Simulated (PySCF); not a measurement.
# isopropenyl methyl ketone (C5H8O): NMR shifts, electronic excitations and K edges in gas and solvents, part 2 of 2

PySCF 2.14.0. Atoms count from 0. The steps go on from the part before.

### 8 Core excitations: BHandHLYP/aug-pcX-1+pcseg-1

The job: settings as JSON, then the geometry in Å.

```
{"job": {"kind": "xas", "xc": "BHandHLYP", "basis": {"default": "aug-pcX-1", "H": "pcseg-1"}}, "charge": 0, "multiplicity": 1}
C     -1.712058    -1.150986    -0.150967
C     -0.716039    -0.255424    -0.134765
C     -0.881693     1.168184    -0.576164
C      0.626684    -0.733821     0.358714
C      1.753824     0.268437     0.400187
O      0.796217    -1.878225     0.715705
H     -2.716107    -0.886430    -0.492601
H     -1.520511    -2.173253     0.185005
H     -0.632092     1.877043     0.229636
H     -1.916593     1.364763    -0.888005
H     -0.222919     1.410339    -1.425873
H      2.668821    -0.235706     0.733182
H      1.918311     0.726283    -0.587219
H      1.514286     1.088897     1.095357
```

Method: core-valence-separated TDA BHandHLYP/aug-pcX-1 H:pcseg-1, K edges, non-relativistic, gas phase.

Standard output:

```text
coarse grid: 11480 points
cycle   1  E = -270.1805955067  dE =  7.892e-01  |g| = 7.806e-01  |ddm| = 5.400e+00
cycle   2  E = -270.0262531018  dE =  1.543e-01  |g| = 1.248e+00  |ddm| = 1.948e+00
cycle   3  E = -270.3072636608  dE = -2.810e-01  |g| = 8.031e-02  |ddm| = 1.212e+00
cycle   4  E = -270.3085646445  dE = -1.301e-03  |g| = 4.475e-02  |ddm| = 1.624e-01
cycle   5  E = -270.3090566213  dE = -4.920e-04  |g| = 8.399e-03  |ddm| = 6.714e-02
cycle   6  E = -270.3090718481  dE = -1.523e-05  |g| = 4.038e-03  |ddm| = 1.758e-02
cycle   7  E = -270.3090765273  dE = -4.679e-06  |g| = 1.287e-03  |ddm| = 6.602e-03
final grid: 110224 points
cycle   8  E = -270.3549030395  dE = -8.109e-05  |g| = 3.671e-03  |ddm| = 9.419e-02
cycle   9  E = -270.3549029013  dE =  1.381e-07  |g| = 3.685e-03  |ddm| = 1.122e-02
cycle  10  E = -270.3549055297  dE = -2.628e-06  |g| = 8.643e-04  |ddm| = 4.223e-03
cycle  11  E = -270.3549056427  dE = -1.130e-07  |g| = 3.002e-04  |ddm| = 9.440e-04
cycle  12  E = -270.3549056600  dE = -1.731e-08  |g| = 5.782e-05  |ddm| = 3.631e-04
cycle  13  E = -270.3549056608  dE = -8.000e-10  |g| = 1.653e-05  |ddm| = 1.087e-04
converged SCF energy = -270.3549056608

C K edge
   eV          f      from atoms
  281.792   0.05894   C0
  282.545   0.04251   C1
  283.297   0.07497   C3
  284.375   0.00001   C4
  284.807   0.00002   C2
  285.599   0.00869   C4
  285.648   0.00750   C2
  286.083   0.01319   C0
  286.200   0.02080   C1
  286.276   0.03009   C2
  286.316   0.03750   C4
  286.361   0.03652   C2
  286.509   0.03000   C4
  286.788   0.00113   C1
  286.893   0.02280   C0
  287.158   0.00169   C0
  287.189   0.00105   C4
  287.218   0.00078   C2
  287.339   0.00410   C1
  287.437   0.00471   C0
  287.470   0.00478   C4
  287.604   0.00090   C4
  287.605   0.00294   C1
  287.643   0.00512   C2

O K edge
   eV          f      from atoms
  528.209   0.04617   O5
  533.549   0.00033   O5
  534.067   0.00476   O5
  534.168   0.00168   O5
  534.375   0.00028   O5
  534.792   0.00006   O5
  534.927   0.00058   O5
  535.063   0.00405   O5
```

It took 19 s on 1 thread of Intel Xeon Platinum 8488C, shared host; peak memory 0.96 GiB.

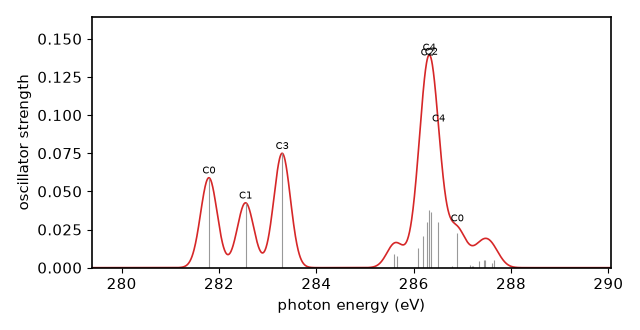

The C K edge. Lines are broadened to a width of 0.40 eV (Gaussian).

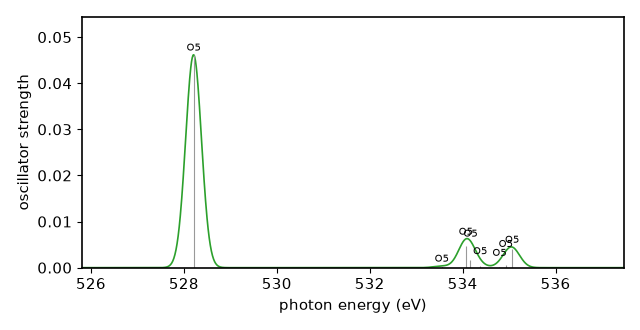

The O K edge. Lines are broadened to a width of 0.40 eV (Gaussian).

### 9 Side by side: NMR shifts

Shifts (ppm) of some atoms, chosen among heavy atoms and hydrogens apart, means over like atoms, with basis size and wall time:

| run | C3 | C1 | C0 | C4 | H6 | H11 | O5 | functions | time |
| --- | --- | --- | --- | --- | --- | --- | --- | --- | --- |
| PBE0/pcSseg-1 in acetonitrile | 205.5 | 150.3 | 135.1 | 31.3 | 5.87 | 2.35 | 597.1 | 142 | 13 s |
| PBE0/pcSseg-1 in tetrahydrofuran | 204.2 | 149.6 | 135.2 | 30.9 | 5.82 | 2.32 | 605.2 | 142 | 12 s |

The continuum's effect on the ground state:

| solvent | ε | polarisation energy (Eh) | μ (D) |
| --- | --- | --- | --- |
| tetrahydrofuran | 7.43 | -0.0084 | 3.89 |
| acetonitrile | 35.69 | -0.0105 | 4.08 |

### 10 Comparing the runs: electronic excitations

Excitations and ground-state properties, with basis size and wall time:

| run | lowest singlet (eV) | brightest (eV) | f | gap (eV) | α (Å³) | μ (D) | functions | time |
| --- | --- | --- | --- | --- | --- | --- | --- | --- |
| B3LYP/def2-SVPD | 3.69 | 5.48 | 0.184 | 5.25 | 9.70 | 3.14 | 187 | 21 s |
| B3LYP/def2-SVPD in acetonitrile | 3.85 | 5.27 | 0.216 | 5.42 | 13.09 | 4.30 | 187 | 18 s |
| B3LYP/def2-SVPD in tetrahydrofuran | 3.82 | 5.27 | 0.223 | 5.39 | 12.42 | 4.08 | 187 | 18 s |

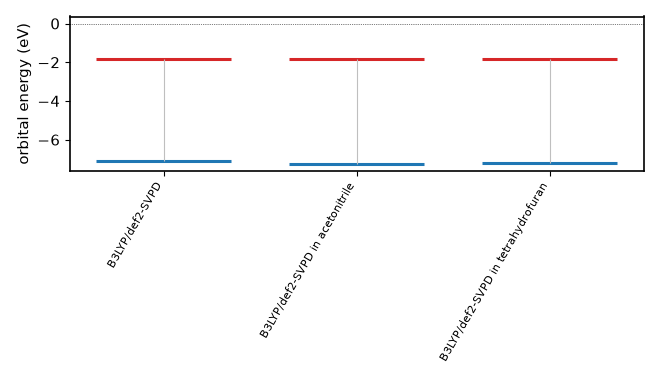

HOMO (blue) and LUMO (red) run by run.

The continuum's effect on the ground state:

| solvent | ε | polarisation energy (Eh) | μ (D) |
| --- | --- | --- | --- |
| tetrahydrofuran | 7.43 | -0.0088 | 4.08 |
| acetonitrile | 35.69 | -0.0111 | 4.30 |

### 11 Outcome

What follows sums up all 2 parts.

```
                                                                            quantity                                                  value
                                                rotational constants (main isotopes)                                   4.95, 3.42, 2.07 GHz
                                13C shifts against TMS (PBE0/pcSseg-1, acetonitrile)                    205.5, 150.3, 135.1, 31.3, 21.6 ppm
1H shifts against TMS (PBE0/pcSseg-1, acetonitrile, means over atoms taken as alike)                             6.61, 5.87, 2.35, 2.14 ppm
                                17O shifts against H2O (PBE0/pcSseg-1, acetonitrile)                                              597.1 ppm
                                                    lowest singlet (B3LYP/def2-SVPD)                            3.69 eV (336 nm), f = 0.000
                                            brightest single state of those computed                            state 2, 5.48 eV, f = 0.184
                                                                            C K edge  first line 281.79 eV, strongest 283.30 eV (f = 0.075)
                                                                            O K edge  first line 528.21 eV, strongest 528.21 eV (f = 0.046)
                                                            range of the shift of O5                                     597.1 to 605.2 ppm
                                                         range of the lowest singlet                                        3.69 to 3.85 eV
```

What this shows: Relaxing lowered the energy by 0.127 eV in 5 steps; the close pair that moved most is C0–H7, from 1.044 to 1.093 Å. No frequency check was run at this level, so the end point may be a saddle. C3 (ketone carbonyl carbon) lies farthest downfield among carbon, at 205.5 ppm; the double bond to the heteroatom, with no lone-pair donor beside it, deshields it most. At PBE0/pcSseg-1: The largest span, 1114 ppm, is at O5, where the paramagnetic term is -657 ppm. The first singlet state (HOMO→LUMO 0.98) lies at 3.69 eV and is dark; of the 6 states computed, the strongest absorption comes from state 2 at 5.48 eV. At the C edge the strongest single line lifts a 1s electron of C3 into LUMO (weight 0.71), 1.5 eV above the first line. At the O edge the strongest single line lifts a 1s electron of O5 into LUMO (weight 0.73), and it is the first line. Absolute edge energies from this method are off by several eV; spacings are better. In ppm, O5 moves most: its shift spreads over 8.0 ppm, from 597.1 (PBE0/pcSseg-1 in acetonitrile) to 605.2 (PBE0/pcSseg-1 in tetrahydrofuran). The continuum holds electrostatics alone: no hydrogen bonds to the solvent, and the gas-phase geometry is kept. The lowest singlet runs from 3.69 eV (B3LYP/def2-SVPD) to 3.85 eV (B3LYP/def2-SVPD in acetonitrile), while the orbital gap spans 5.25 to 5.42 eV. The lowest state need not be the same one in every run.
